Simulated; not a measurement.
# CH$_{6}$N$_{2}$Si···H$_{2}$: what the fields show

```xyz
12

Si   -0.2555    0.4195    0.3660
H    -0.7734   -3.2722   -1.3656
C     1.2319    0.0354   -0.6603
H     1.0946   -0.9381   -1.1311
N    -0.0593    1.9270    1.1072
N    -1.4572   -0.6153    0.4384
H     2.1371    0.0076   -0.0488
H     1.3783    0.7873   -1.4397
H    -0.7489    2.3372    1.7136
H     0.7564    2.5036    0.9873
H    -2.3058   -0.4940    0.9689
H    -0.9982   -2.6982   -0.9358
```

The reactant side of a reaction path; geometry: PBE0-D4/def2-TZVP.

Method: RKS PBE0-D4/def2-TZVPP.

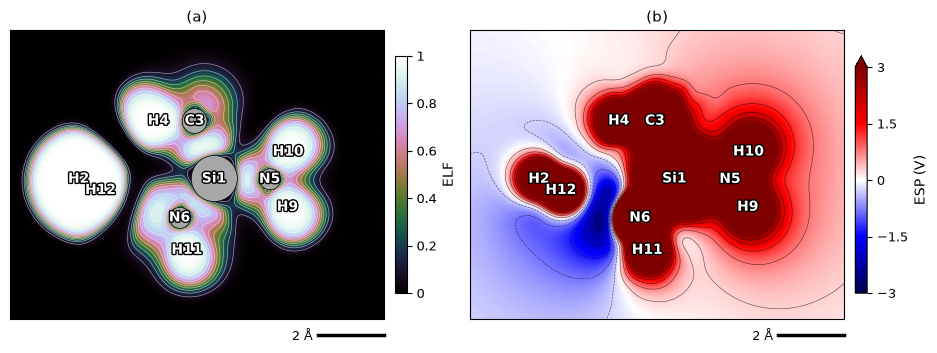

Figure 1. (a) ELF; (b) electrostatic potential on the plane of atoms Si1, N5 and H9. Grey discs cover the atomic cores in the ELF map.

Describe what can be read from this map.

Answer. Atoms in the plane: Si, H, C and N.
N6···H12 (2.54 Å): the ELF dips to about 0.05 between them (a weak contact between the two molecules).
Si–N (1.59 Å): the ELF peaks at about 0.85 between the atoms: a polar covalent bond.
C–Si (1.85 Å): the ELF peaks at about 0.95 between the atoms, as expected for a covalent bond.
H–H (0.75 Å): the ELF peaks at about 1 between the atoms.
Si–N (1.69 Å): the ELF peaks at about 0.90 between the atoms, as expected for a shared but strongly polarised pair.
The ELF also peaks beside N6, away from the bonds: lone-pair regions.
Outside the dense part of the complex the potential is most negative (−2.5 V) near N6.

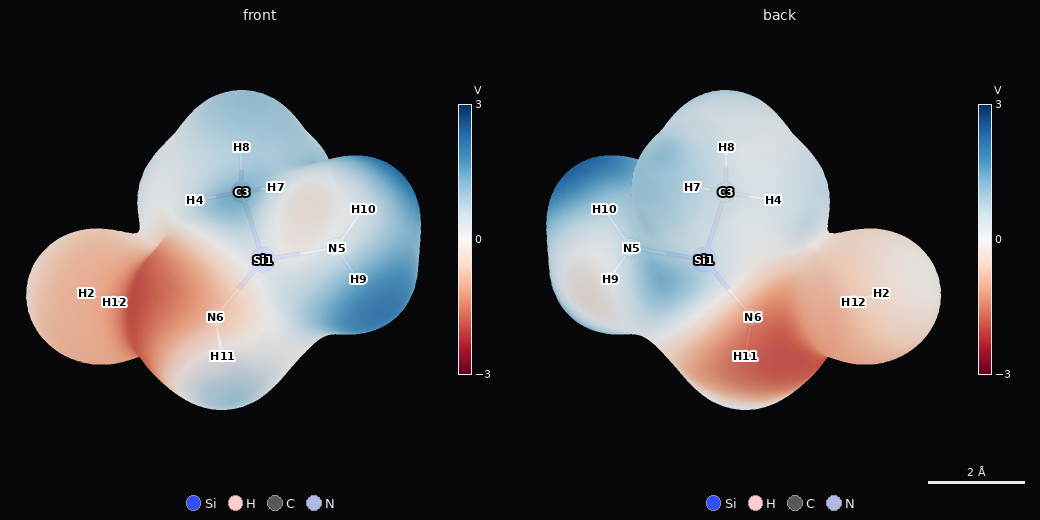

Figure 2. The electrostatic potential painted on the density surface at 0.002 e/bohr³, seen from the front and from behind; red is negative and blue positive.

Where is the surface potential most negative and most positive?

Answer. The most negative region (about −2.0 V, or −46 kcal/mol for a unit charge) lies over N6, the most positive (about +2.3 V, or +53 kcal/mol for a unit charge) over H9 and H10. N6 is a likely acceptor of a hydrogen bond.

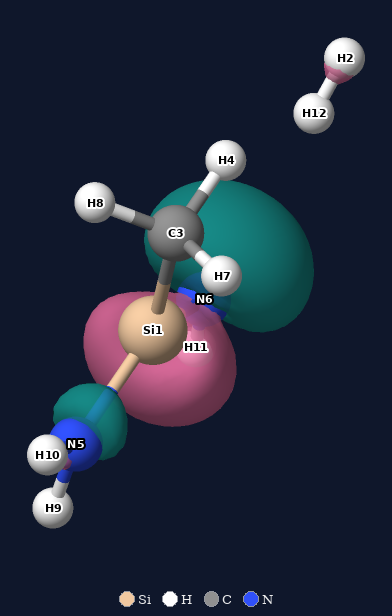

Figure 3. The HOMO−1 at ±0.15 Å⁻³ᐟ² (teal and pink are the two phases), seen at an oblique angle.

Where does this orbital lie, and at what energy?

Answer. Its weight (Hirshfeld) is mainly on N6 (about 70 %) and Si1 (about 15 %); largely a lone pair of N6. Its energy is −7.03 eV.

The PBE0-D4/def2-TZVPP run behind this (12 atoms in its input) took 2.4 s (wall time) on 4 threads of Arm Neoverse V1. Launch command: `dft run in.yaml --threads 4 --pin off --events-out ev --progress --plain --max-ram 9574MiB`. The host was shared, and the program was a development build.
